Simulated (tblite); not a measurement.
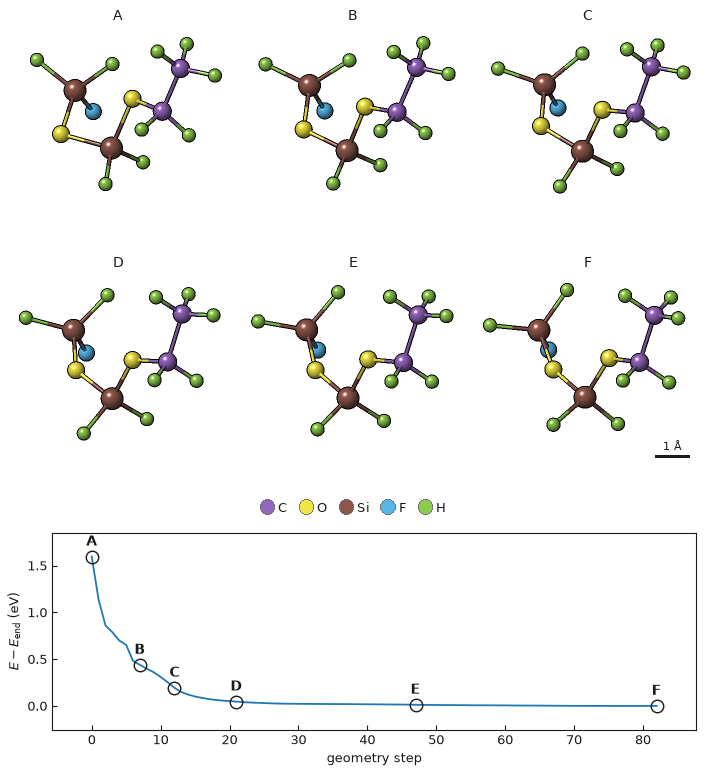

Frames of a relaxation of C₂H₉FO₂Si₂, marked on the history of the run. Style: ball-and-stick. Shown from a free direction.

All numbers below come from GFN2-xTB geometry optimisation, gas phase (tblite). 

> Describe the path.

An H atom moves most after the best rigid fit: 1.06 Å. Largest moves by element: H 1.06 Å, O 0.79 Å, F 0.55 Å, Si 0.37 Å, C 0.33 Å. Some distances before and after: Si–Si 2.727 → 3.160 Å, O–Si 1.722 → 1.603 Å, O–Si 1.707 → 1.612 Å, F–Si 1.698 → 1.606 Å. Among the angles between lasting bonds that change: Si–O–Si 104.7° → 158.2°, C–O–Si 106.8° → 129.6°, H–Si–H 107.1° → 118.6°. Groups turn about O–Si by about 25°, C–C by about 25°. Over 82 geometry steps the energy falls by 1.596 eV. From step 0 to 7: an O atom moves most (0.28 Å), energy −1.157 eV. From step 7 to 12: an H atom moves most (0.30 Å), energy −0.245 eV. From step 12 to 21: an H atom moves most (0.28 Å), energy −0.148 eV. From step 21 to 47: an H atom moves most (0.19 Å), energy −0.034 eV. From step 47 to 82: an H atom moves most (0.26 Å), energy −0.013 eV.

```tsv
step	E − E(0), eV
0	0.0000
1	-0.4608
2	-0.7359
3	-0.8082
4	-0.8974
5	-0.9434
6	-1.1158
7	-1.1569
8	-1.1985
9	-1.2360
10	-1.2861
14	-1.4750
18	-1.5322
21	-1.5497
25	-1.5655
29	-1.5729
33	-1.5750
37	-1.5767
40	-1.5781
44	-1.5808
48	-1.5846
52	-1.5869
55	-1.5886
59	-1.5899
63	-1.5920
67	-1.5937
71	-1.5955
74	-1.5958
78	-1.5960
82	-1.5962
```

Time and hardware: the GFN2-xTB geometry optimisation behind this (16 atoms in its input) took 0.98 s (wall time) on one thread of Arm Neoverse N1, with a peak memory of 0.18 GiB. The host was shared with other jobs, which can slow a run.
